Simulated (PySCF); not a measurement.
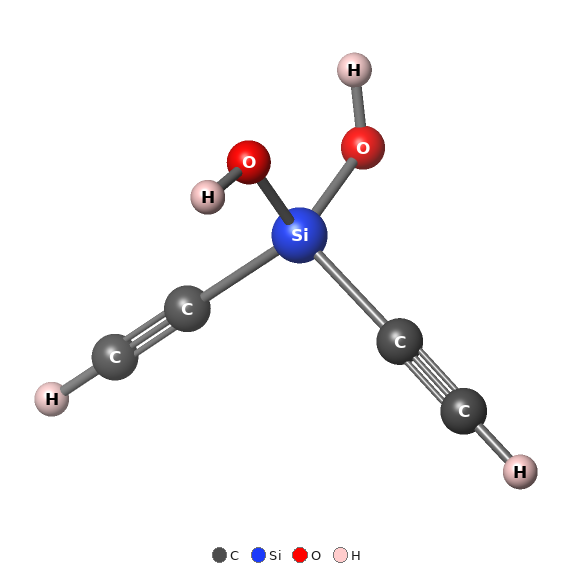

The geometry was computed by an optimisation with GFN2-xTB. No frequency run is at hand to confirm it as a minimum. Level of theory: B3LYP/def2-SVPD, gas phase (PySCF 2.14.0). Excitations: vertical, linear response.

Computed properties:

The species is C4H4O2Si (`C#C[Si](O)(O)C#C`).
- dipole moment: 1.59 D
- HOMO energy (Kohn–Sham orbital): −7.98 eV
- LUMO energy (Kohn–Sham orbital): −0.90 eV
- HOMO–LUMO gap: 7.08 eV
- mean static polarisability: 73.8 bohr³
- lowest vertical singlet excitation: 5.74 eV
- its oscillator strength: 0.000
- brightest of the 8 lowest singlets: 7.05 eV
- its oscillator strength: 0.21

The geometry is semi-empirical. Around Si such bond lengths and angles can be off by a tenth of an ångström or more and by several degrees, and values that hang on the shape move with them.

Run time: the TDDFT B3LYP/def2-SVPD run behind this (11 atoms in its input) took 51 s of wall time on one thread of AMD EPYC, with a peak memory of 0.82 GiB. The host was shared, so the time is rough.
